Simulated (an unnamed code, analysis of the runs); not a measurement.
# Scatterers in a linear Cu chain, part 4 of 6

Aim: how strongly do single defects scatter electrons in this chain?

unnamed code; DFT LDA, plane waves, PAW; relaxation of a chain's period (the session's first sound run).

So far, transmission at the energy nearest the Fermi level, one spin: step 5 (transmission between the leads, 14 atoms, defect C set into …) 0.633.

## 7. Transmission between the leads, 13 atoms, defect one atom moved sideways, not relaxed

This step: DFT LDA, plane waves, PAW; transmission of a junction in a chain (unnamed code).

System of this step: linear Cu chain, one atom moved sideways, not relaxed. The cell holds 13 atoms: 13 Cu. Cell: a = 7.500 Å, b = 7.500 Å, c = 28.793 Å, α = 90.0°, β = 90.0°, γ = 90.0°. Regions: held atoms, 8 atoms (8 Cu); free atoms, 5 atoms (5 Cu). Vacuum lies along a and b. The structure's axis is c.

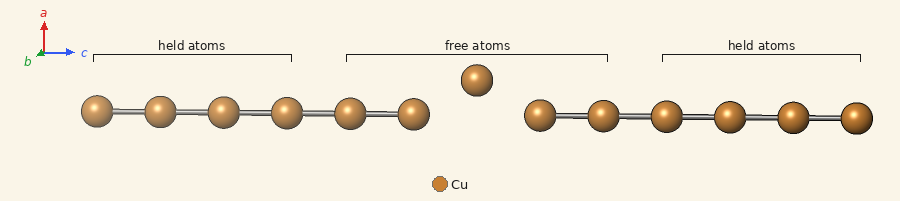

The cell of this step (copper orange).

The transmission is computed for this geometry in the same way.

input.yaml

```yaml
crystal:
  lattice:
    - [7.5, 0.0, 0.0]
    - [0.0, 7.5, 0.0]
    - [0.0, 0.0, 28.7925090925]
  atoms:
    - { symbol: Cu, position: [0.5, 0.5, 0.0] }
    - { symbol: Cu, position: [0.5, 0.5, 0.076923077] }
    - { symbol: Cu, position: [0.5, 0.5, 0.153846154] }
    - { symbol: Cu, position: [0.5, 0.5, 0.230769231] }
    - { symbol: Cu, position: [0.5, 0.5, 0.307692308] }
    - { symbol: Cu, position: [0.5, 0.5, 0.384615385] }
    - { symbol: Cu, position: [0.66, 0.5, 0.461538462] }
    - { symbol: Cu, position: [0.5, 0.5, 0.538461538] }
    - { symbol: Cu, position: [0.5, 0.5, 0.615384615] }
    - { symbol: Cu, position: [0.5, 0.5, 0.692307692] }
    - { symbol: Cu, position: [0.5, 0.5, 0.769230769] }
    - { symbol: Cu, position: [0.5, 0.5, 0.846153846] }
    - { symbol: Cu, position: [0.5, 0.5, 0.923076923] }
kpoints:
  mp_grid: { grid: [1, 1, 5] }
scf:
  occupations: { method: fermi_dirac, width: 0.05 }
hamiltonian:
  xc: lda
output:
  transmission:
    e_range: [-2, 2]
    de: 0.035
    kmesh: [1, 1]
    reduced_basis: true
    leads: [[12, 0]]
  dos: { projected: true, e_range: [-4, 3] }
  write_potential: true
  write_density: true
  volumetric_format: npy
```

The run is started by

```console
$ dft run input.yaml --threads 4 --pin off --max-ram 8192MiB --backend cpu --events-out ev --progress --plain --runs-dir out
```

Numbers of over 12 decimals in the logs are rounded to 6 here.

Output:

```text
[...]
Crystal: 13 atoms, lattice volume = 1619.579 Å³
Basis set: ecut = 420 eV, 31649 PW (Γ)
Bands: 149, of which v1, the nominal top of the filled ones, is band 124 counted from 1 (123 counted from 0)
Symmetry: 4 space group operations
[...]
k-points: 3 of 5
[...]
SCF iter   1: F=—  HF=-85190.414898 eV  |F-HF|=—  |Δ(HF+E_count)|=         —  Δρ=5.78e-3  dr2=2.45e-1  ethr=1.77e-3  ⟨swp⟩=7.7  Hψ=1924  notcnv=0  defer=23
[...]
SCF iter  14: F=-85190.411088 eV  HF=-85190.411088 eV  |F-HF|=5.35e-8  |Δ(HF+E_count)|=  5.82e-11  Δρ=2.00e-6  dr2=6.93e-8  ethr=4.05e-11  ⟨swp⟩=2.0  Hψ=831  notcnv=0
SCF 1 converged in 14 iterations: F = -85190.411088 eV  dr2 = 6.93e-8
[...]
transmission: 36 of 216 steps passed
transmission: 72 of 216 steps passed
[...]
transmission: 216 of 216 steps passed
SCF converged after 14 iterations
Free energy (F): -85190.411088 eV
[...]
Internal energy: -85190.243112 eV  (E = F + TS)
E sigma→0 (E₀):  -85190.327100 eV
Entropy (-TS):   -0.167977 eV (-12.921 meV/atom)
Fermi energy:    -3.487549 eV
[...]
--- Band table (eV) ---
  k-point 0: bands = [... 120 lower, -3.6561, -3.6300, -3.5914, -3.5763, -2.9225, -2.8303, -1.5007, -1.1861, ... 21 higher]
  k-point 1: bands = [... 120 lower, -3.6476, -3.6298, -3.5869, -3.5793, -3.1248, -2.6055, -1.6941, -1.0147, ... 21 higher]
  k-point 2: bands = [... 120 lower, -3.6363, -3.5976, -3.5852, -3.5174, -3.3387, -2.3353, -1.9761, -0.8265, ... 21 higher]
--- Transmission ---
  basis      : 497 plane waves across, 36 finite elements along
  points     : 1, standing for a mesh of 1 x 1
[...]
filled         : 43.6 meV over the level at which it is neutral
    channels       : 1.000000e0 a spin
[...]
junction   : crystal 0 to crystal 0, -0.41 to 26.17 Å
    transmission   : 9.999798e-1 a spin
[...]
conductance    : 1.3814e14 S/m² at 300 K (1.3990e14 on every other energy)
[...]
resistance     : 7.8619e-4 Ω µm² beyond half of each lead's own
```

Wall time 55 s (4 threads of Intel Xeon Platinum 8259CL at 2.50GHz (Skylake/Cascade Lake), shared host); peak memory 3.1 GiB.

This step gave:

| Property | Result |
| --- | --- |
| energy at zero smearing | -85190.3271 eV |
| transmission at the energy nearest the Fermi level, one spin | 1.0000 |
| step of the lead's Hamiltonian | 1.1 meV |
| conductance of the junction | 1.003 G₀ |

The transmission, one spin by energy, zero at the Fermi level:

| energy (eV) | transmission, one spin |
| --- | --- |
| -2.000 | 0.806 |
| -1.790 | 0.908 |
| -1.615 | 0.939 |
| -1.405 | 0.935 |
| -1.195 | 1.25 |
| -0.985 | 2.78 |
| -0.810 | 3.43 |
| -0.600 | 2.81 |
| -0.390 | 1.27 |
| -0.215 | 1.21 |
| -0.005 | 1.000 |
| 0.205 | 0.989 |
| 0.415 | 0.971 |
| 0.590 | 0.953 |
| 0.800 | 0.928 |
| 1.010 | 0.900 |
| 1.185 | 0.875 |
| 1.395 | 0.843 |
| 1.605 | 0.806 |
| 1.815 | 0.764 |

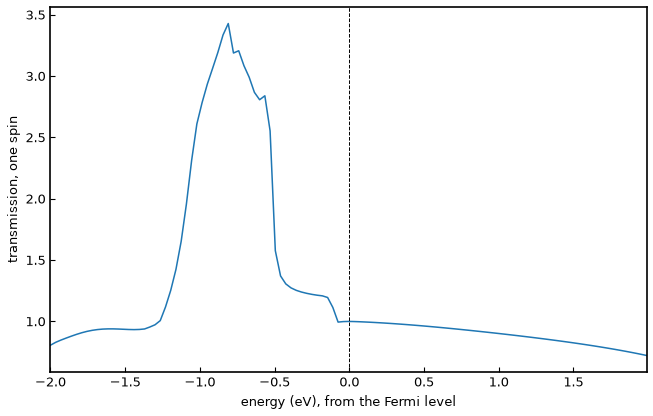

Transmission, one spin, plotted against energy.

The open channels of the lead, one spin by energy, zero at the Fermi level:

| energy (eV) | open channels of the lead, one spin |
| --- | --- |
| -2.000 | 3 |
| -1.790 | 3 |
| -1.615 | 3 |
| -1.405 | 3 |
| -1.195 | 4 |
| -0.985 | 6 |
| -0.810 | 6 |
| -0.600 | 6 |
| -0.390 | 4 |
| -0.215 | 4 |
| -0.005 | 1 |
| 0.205 | 1 |
| 0.415 | 1 |
| 0.590 | 1 |
| 0.800 | 1 |
| 1.010 | 1 |
| 1.185 | 1 |
| 1.395 | 1 |
| 1.605 | 1 |
| 1.815 | 1 |

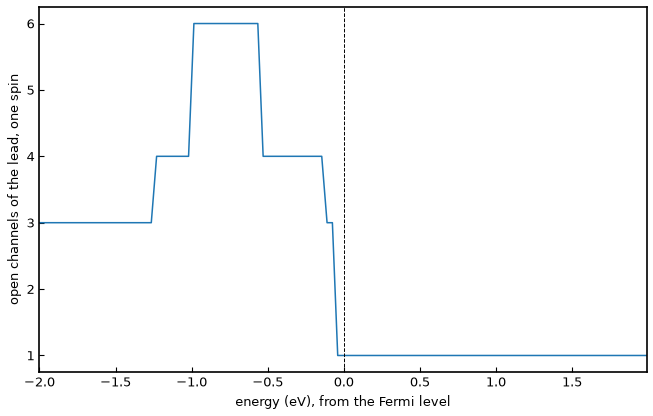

Open channels of the lead, one spin, plotted against energy.

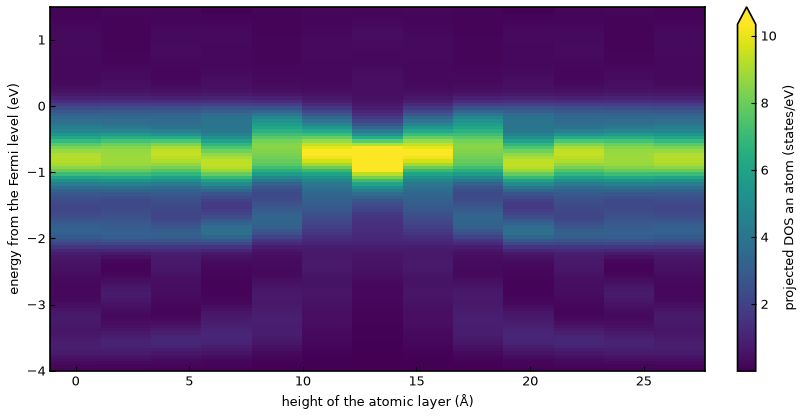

Projected DOS an atom over height of the atomic layer and energy from the Fermi level. Layers: Cu Cu Cu Cu Cu Cu Cu Cu Cu Cu Cu Cu Cu (hydrogen named only where alone); broadened by a Gaussian of 0.15 eV, since few k-points sample the long cell.

The conductance is 1.00 G₀, with 1 channel a spin open in the lead. The lead's Hamiltonian steps by 1.1 meV, which the program lets pass, though it counts in the error estimate.

## 8. Landauer integrals, 13 atoms

This step: Landauer integrals over the computed T(E), interpolated linearly between its energies (analysis of the runs above).

This step gave:

```
conductance at 300 K, interpolated from T(E) : 1.003 G₀
thermopower at 300 K                         : 1.620 μV/K
Lorenz number over L0                        : 1.022
```

T(E) held rigid; rough near sharp steps of T(E). The conductance at 300 K by shift of the leads' level:

| shift of the leads' level (eV) | conductance at 300 K (G₀) |
| --- | --- |
| -1.50 | 0.936 |
| -1.25 | 1.09 |
| -1.00 | 2.66 |
| -0.75 | 3.19 |
| -0.50 | 1.92 |
| -0.25 | 1.22 |
| 0.00 | 1.00 |
| 0.25 | 0.986 |
| 0.50 | 0.963 |
| 0.75 | 0.934 |
| 1.00 | 0.902 |
| 1.25 | 0.866 |
| 1.50 | 0.825 |

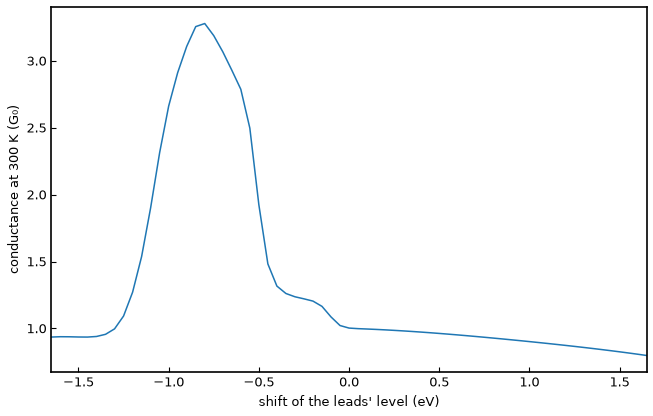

Conductance at 300 K, plotted against shift of the leads' level.

T(E) held rigid; rough near sharp steps of T(E). The thermopower at 300 K by shift of the leads' level:

| shift of the leads' level (eV) | thermopower at 300 K (μV/K) |
| --- | --- |
| -1.50 | 0.161 |
| -1.25 | -18.5 |
| -1.00 | -16.3 |
| -0.75 | 4.72 |
| -0.50 | 40.3 |
| -0.25 | 1.99 |
| 0.00 | 1.62 |
| 0.25 | 0.573 |
| 0.50 | 0.796 |
| 0.75 | 0.964 |
| 1.00 | 1.11 |
| 1.25 | 1.28 |
| 1.50 | 1.54 |

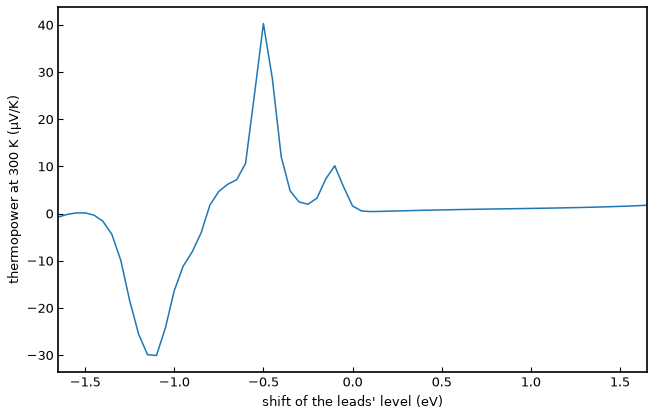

Thermopower at 300 K against shift of the leads' level.

The two levels move by half the bias each and T(E) is held rigid. The current from the zero-bias T(E) by bias:

| bias (V) | current from the zero-bias T(E) (μA) |
| --- | --- |
| 0.000 | 0 |
| 0.100 | 7.79 |
| 0.200 | 15.7 |
| 0.300 | 23.9 |
| 0.400 | 32.4 |
| 0.500 | 40.9 |
| 0.600 | 49.5 |
| 0.700 | 58.1 |
| 0.800 | 66.9 |
| 0.900 | 76.0 |
| 1.000 | 86.2 |
| 1.100 | 98.5 |
| 1.200 | 113 |
| 1.300 | 127 |
| 1.400 | 143 |
| 1.500 | 158 |
| 1.600 | 174 |
| 1.700 | 191 |
| 1.800 | 207 |
| 1.900 | 222 |
| 2.000 | 236 |

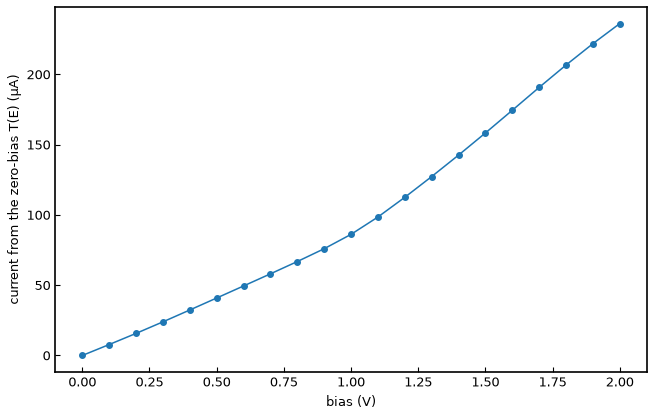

Current from the zero-bias T(E) against bias.

The thermopower is 1.62 μV/K. The Lorenz ratio is 1.02, where the Wiedemann-Franz law gives 1. Moving the level by up to 0.1 eV either way gives 0.44 to 10 μV/K.

(Continued in part 5 of 6.)

[Logs are printed without paths, hosts, clocks, repeated set-up lines and the standing remarks that a program may print on its own settings, such as how far it seeks lower states.]

[Hosts, paths, dates, database ids (printed as entryN), source tags and the programs' standing remarks are cut or masked in the printed files.]
